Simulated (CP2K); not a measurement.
# C2H5OS (SMILES [CH2]S(C)=O) at PM6

What is the energy difference between two shapes of C2H5OS at PM6? 

The calculation is run with CP2K 2026.2.

3 further runs of the same task are left out: 2 that didn't finish, 1 set aside as unsound or not needed.

## (1) The molecule

The species is C2H5OS (9 atoms), meant as a doublet with charge 0. As SMILES, `[CH2]S(C)=O`. The coordinates come from a PBE0-D4/def2-TZVP relaxation.

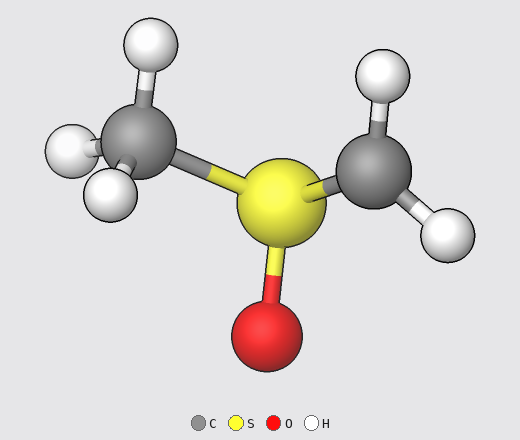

Viewed from a chosen angle; carbon grey, sulfur yellow, oxygen red, hydrogen white.

## (2) The energy at PM6

File qs.inp:

```
&GLOBAL
    PROJECT qs
    RUN_TYPE ENERGY
    PRINT_LEVEL MEDIUM
&END GLOBAL

&FORCE_EVAL
    METHOD QS
    &DFT
        MULTIPLICITY 2
        SPIN_POLARIZED T
        &QS
            METHOD PM6
            EPS_DEFAULT 1.0E-10
            &SE
                &COULOMB
                    CUTOFF [angstrom] 50
                    RC_RANGE [angstrom] 0
                &END COULOMB
                &EXCHANGE
                    CUTOFF [angstrom] 50
                    RC_RANGE [angstrom] 0
                &END EXCHANGE
            &END SE
        &END QS
        &POISSON
            PERIODIC NONE
            POISSON_SOLVER ANALYTIC
        &END POISSON
        &SCF
            SCF_GUESS ATOMIC
            EPS_SCF 1.0E-07
            MAX_SCF 150
            ADDED_MOS 2
            &DIAGONALIZATION
                ALGORITHM STANDARD
            &END DIAGONALIZATION
            &MIXING
                METHOD DIRECT_P_MIXING
                ALPHA 0.4
            &END MIXING
        &END SCF
        &PRINT
            &MOMENTS
                PERIODIC F
                REFERENCE COM
                MAX_MOMENT 1
            &END MOMENTS
            &MO ON
                ENERGIES T
                OCCUPATION_NUMBERS T
                NDIGITS 6
                &EACH
                    QS_SCF 0
                &END EACH
                ADD_LAST NUMERIC
            &END MO
            &HIRSHFELD OFF
            &END HIRSHFELD
        &END PRINT
    &END DFT
    &SUBSYS
        &CELL
            ABC 14.3 15.7 15.5
            PERIODIC NONE
        &END CELL
        &COORD
            C     -0.435600     1.273000    -0.614000
            S     -0.530000    -0.435300    -0.630700
            C      0.396300    -0.797600     0.874600
            O      0.203300    -1.003000    -1.776700
            H     -0.408000     1.758800    -1.581300
            H     -0.841600     1.794000     0.245400
            H     -0.072700    -0.290100     1.718200
            H      1.425600    -0.468400     0.735600
            H      0.351100    -1.877700     1.012200
        &END COORD
        &TOPOLOGY
            &CENTER_COORDINATES
            &END CENTER_COORDINATES
        &END TOPOLOGY
    &END SUBSYS
&END FORCE_EVAL
```

Run with:

```console
OMP_NUM_THREADS=1 cp2k.psmp qs.inp > qs.out
```

The program printed, shortened:

```text
CP2K| version string:                                       CP2K version 2026.2
[...]
 GLOBAL| Method name                                                        CP2K
[...]
 GLOBAL| Run type                                                         ENERGY
[...]
                             - Atoms:                                          9
[...]
                             - Spherical basis functions:                     26
[...]
 Number of electrons:                                                         13
[...]
     1 P_Mix/Diag. 0.40E+00    0.0     0.41134121       -22.8065200878 -2.28E+01
[...]
    30 DIIS/Diag.  0.79E-07    0.0     0.00000009       -28.5499574521 -4.12E-13
  *** SCF run converged in    30 steps ***
  Core-core repulsion energy [eV]:                           1549.80155541476120
  Core Hamiltonian energy [eV]:                             -1266.90588586298509
  Two-electron integral energy [eV]:                        -2119.55904173972658
  Electronic energy [eV]:                                   -2326.68540673284861
  Total energy [eV]:                                         -776.88385131808741
  Atomic reference energy [eV]:                               777.08805054616755
  Heat of formation [kcal/mol]:                                 4.70894643946952
[...]
 SE_DIPOLE| Moment [Debye]          2.09484285      -1.32738912      -3.77133367
 SE_DIPOLE| Derivative [a.u.]       0.00000000       0.00000000       0.00000000
 ENERGY| Total FORCE_EVAL ( QS ) energy [hartree]            -28.549957452123678
[...]
```

Run time: 0.53 s. Hardware: 1 thread of Arm Neoverse N1, shared host; peak memory 0.14 GiB.

## (3) The distorted shape

File molecule.inp:

```
&GLOBAL
  PROJECT_NAME molecule
  RUN_TYPE ENERGY
  PRINT_LEVEL MEDIUM
&END GLOBAL

&FORCE_EVAL
  METHOD Quickstep
  &DFT
    MULTIPLICITY 2
    UKS T
    &QS
      METHOD PM6
      EPS_DEFAULT 1.0E-10
      &SE
        &COULOMB
          CUTOFF [angstrom] 50
          RC_RANGE [angstrom] 0
        &END COULOMB
        &EXCHANGE
          CUTOFF [angstrom] 50
          RC_RANGE [angstrom] 0
        &END EXCHANGE
      &END SE
    &END QS
    &POISSON
      PERIODIC NONE
      POISSON_SOLVER ANALYTIC
    &END POISSON
    &SCF
      SCF_GUESS ATOMIC
      EPS_SCF 1.0E-07
      MAX_SCF 150
      ADDED_MOS 2
      &DIAGONALIZATION
        ALGORITHM STANDARD
      &END DIAGONALIZATION
      &MIXING
        METHOD DIRECT_P_MIXING
        ALPHA 0.4
      &END MIXING
    &END SCF
    &PRINT
      &MOMENTS
        PERIODIC F
        REFERENCE COM
        MAX_MOMENT 1
      &END MOMENTS
      &MO ON
        ENERGIES T
        OCCUPATION_NUMBERS T
        NDIGITS 6
        &EACH
          QS_SCF 0
        &END EACH
        ADD_LAST NUMERIC
      &END MO
      &HIRSHFELD OFF
      &END HIRSHFELD
    &END PRINT
  &END DFT
  &SUBSYS
    &CELL
      ABC 14.2 15.6 15.5
      PERIODIC NONE
    &END CELL
    &COORD
      C     -0.395516     1.236637    -0.613120
      S     -0.523922    -0.422542    -0.661744
      C      0.424846    -0.805192     0.867554
      O      0.199681    -1.017873    -1.783503
      H     -0.389557     1.720741    -1.601886
      H     -0.807943     1.764913     0.242279
      H     -0.043035    -0.298766     1.737390
      H      1.435836    -0.428865     0.694451
      H      0.350482    -1.881165     1.032556
    &END COORD
    &TOPOLOGY
      &CENTER_COORDINATES
      &END CENTER_COORDINATES
    &END TOPOLOGY
  &END SUBSYS
&END FORCE_EVAL
```

Run with:

```console
OMP_NUM_THREADS=1 cp2k.psmp -i molecule.inp -o molecule.out
```

The program printed, shortened:

```text
CP2K| version string:                                       CP2K version 2026.2
[...]
 GLOBAL| Method name                                                        CP2K
[...]
 GLOBAL| Run type                                                         ENERGY
[...]
                             - Atoms:                                          9
[...]
                             - Spherical basis functions:                     26
[...]
 Number of electrons:                                                         13
[...]
     1 P_Mix/Diag. 0.40E+00    0.0     0.40967344       -22.8037535495 -2.28E+01
[...]
    36 DIIS/Diag.  0.72E-07    0.0     0.00000008       -28.5469916347 -1.35E-13
  *** SCF run converged in    36 steps ***
  Core-core repulsion energy [eV]:                           1553.42958959958173
  Core Hamiltonian energy [eV]:                             -1267.31279823297245
  Two-electron integral energy [eV]:                        -2125.83987737858115
  Electronic energy [eV]:                                   -2330.23273692226303
  Total energy [eV]:                                         -776.80314732268141
  Atomic reference energy [eV]:                               777.08805054616755
  Heat of formation [kcal/mol]:                                 6.57002493320662
[...]
 SE_DIPOLE| Moment [Debye]          2.40623838      -1.19973265      -3.56099455
 SE_DIPOLE| Derivative [a.u.]       0.00000000       0.00000000       0.00000000
 ENERGY| Total FORCE_EVAL ( QS ) energy [hartree]            -28.546991634735214
[...]
```

Run time: 0.55 s. Hardware: 1 thread of Arm Neoverse N1, shared host; peak memory 0.14 GiB.

## (4) What came out

At PM6:

```
                                           quantity         value
                          first shape: total energy  -28.54996 Eh
                         first shape: dipole moment        4.51 D
    first shape: HOMO energy (highest over α and β)      -8.39 eV
     first shape: LUMO energy (lowest over α and β)      -0.53 eV
                     first shape: heat of formation  4.7 kcal/mol
                      distorted shape: total energy  -28.54699 Eh
                     distorted shape: dipole moment        4.46 D
distorted shape: HOMO energy (highest over α and β)      -8.43 eV
 distorted shape: LUMO energy (lowest over α and β)      -0.63 eV
                 distorted shape: heat of formation  6.6 kcal/mol
             energy change with the atoms displaced      0.081 eV
```

With the atoms displaced the energy rises by 0.08 eV (7.8 kJ/mol). The first shape isn't relaxed at this level, so the change isn't measured from a minimum.
